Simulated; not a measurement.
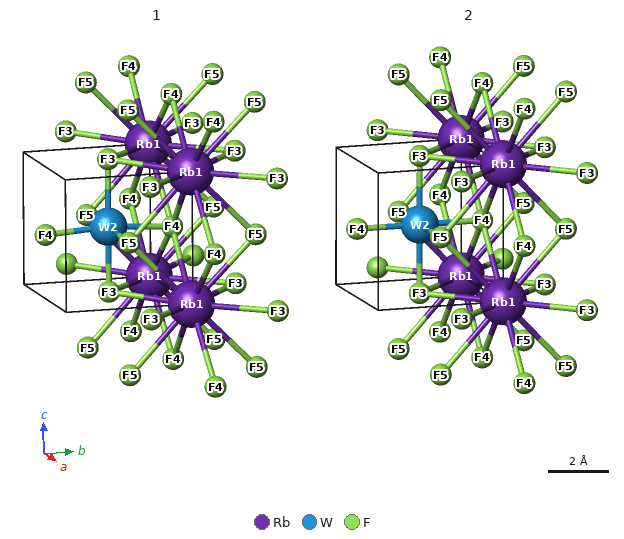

Two geometries of crystalline RbWF$_{3}$ (built on the cubic perovskite type) (coarse preliminary run), drawn at one scale. One is the start of a relaxation, the other its converged end. A ball-and-stick model of the cell of the calculation, reduced to other axes, seen slightly off an axis. Lengths and directions refer to the drawn axes.

Computed with an electronic-structure code, DFT PBE, scalar-relativistic, plane waves, PAW. Set-up: plane-wave cutoff 420 eV; k-point mesh 6 × 6 × 6; occupations gaussian; smearing width 0.1 eV; collinear spin; cell and atoms relaxed; force threshold 0.015 eV/Å; at most 120 steps.

Question: Which geometry has the lower energy?

Answer: Structure 2 is the relaxed one. Over 6 accepted moves (8 points after the start) the energy falls by 89.8 meV per cell of the calculation. Largest force component: 0.44 eV/Å at the start, 0.0013 eV/Å at the end. The pressure goes from −0.53 to 0.00 GPa. At 2 points the geometry stayed and the basis and grid were re-selected for the new cell (energy shift of 1.9 meV per cell of the calculation at most each time). The largest move relative to the cell is that of F4, 0.13 Å along [1 −1 2]. Largest moves by element: F 0.13 Å, W 0.08 Å, Rb 0.05 Å. Cell: a 4.504 → 4.369 Å (−3.0 %), b 4.515 → 4.445 Å (−1.6 %), c 4.538 → 4.706 Å (+3.7 %), α 90.6° → 90.1°, β 91.3° → 90.2°, γ 91.3° → 90.2°. Volume −0.9 %. Some distances before and after: Rb1–F3 3.267 → 3.122 Å, Rb1–F4 3.062 → 3.204 Å, W2–F5 2.312 → 2.185 Å, W2–F3 2.241 → 2.352 Å. Among the angles between lasting bonds that change: F4–W2–F4 170.1° → 179.9°, W2–F4–W2 170.1° → 179.9°, Rb1–F4–W2 82.3° → 89.8°. Within 0.06 Å the space group is P1 at the start and Pmmm at the end; at a tighter tolerance small leftover displacements or strains of the cell lower it. Cost: 12 min on 1 thread of Arm Neoverse V1 (shared host), peak memory 0.68 GiB.
